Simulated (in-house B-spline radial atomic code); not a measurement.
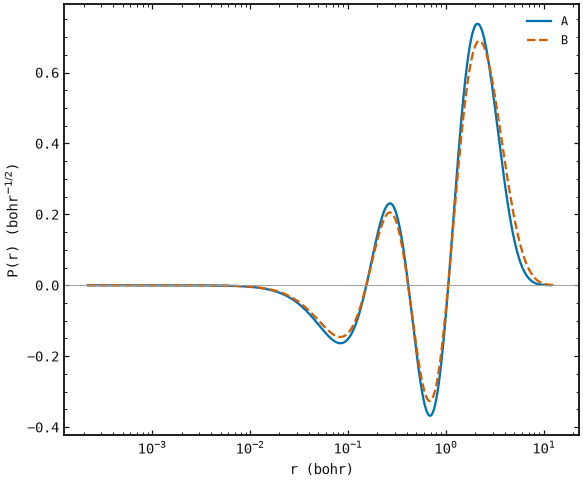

Two charge states of protactinium were computed: Pa²⁺ in [Kr] 4d10 4f14 5s2 5p5 5d10 5f2 6s1 6p6 6d1 7s2 (5p1/2: 1, 5p3/2: 4, 5f5/2: 0.8571, 5f7/2: 1.1429, 6d3/2: 0.4, 6d5/2: 0.6); Pa⁺ in [Ar] 3d10 4s1 4p6 4d10 4f14 5s2 5p6 5d10 5f2 6s2 6p6 6d1 7s2 (open shells shared over both j by 2j + 1). Method: Dirac-Hartree-Fock, average of configuration, Fermi nucleus, basis-set limit; computed with an in-house B-spline radial code.

The plot shows P(r) = r R(r) of the 6d3/2 orbital in both runs (large components where relativistic).

Q: Assign A and B.

Answer: A is Pa²⁺ in [Kr] 4d10 4f14 5s2 5p5 5d10 5f2 6s1 6p6 6d1 7s2 (5p1/2: 1, 5p3/2: 4, 5f5/2: 0.8571, 5f7/2: 1.1429, 6d3/2: 0.4, 6d5/2: 0.6) (⟨r⟩ = 2.44 bohr, eigenvalue −22.9 eV); B is Pa⁺ in [Ar] 3d10 4s1 4p6 4d10 4f14 5s2 5p6 5d10 5f2 6s2 6p6 6d1 7s2 (open shells shared over both j by 2j + 1) (⟨r⟩ = 2.66 bohr, eigenvalue −13.6 eV). Fewer electrons screen less, so the orbital shrinks.

Of two timed runs behind this, the shorter needed 3.8 s of wall time and the longer 3.9 s, on one thread (processor not recorded).
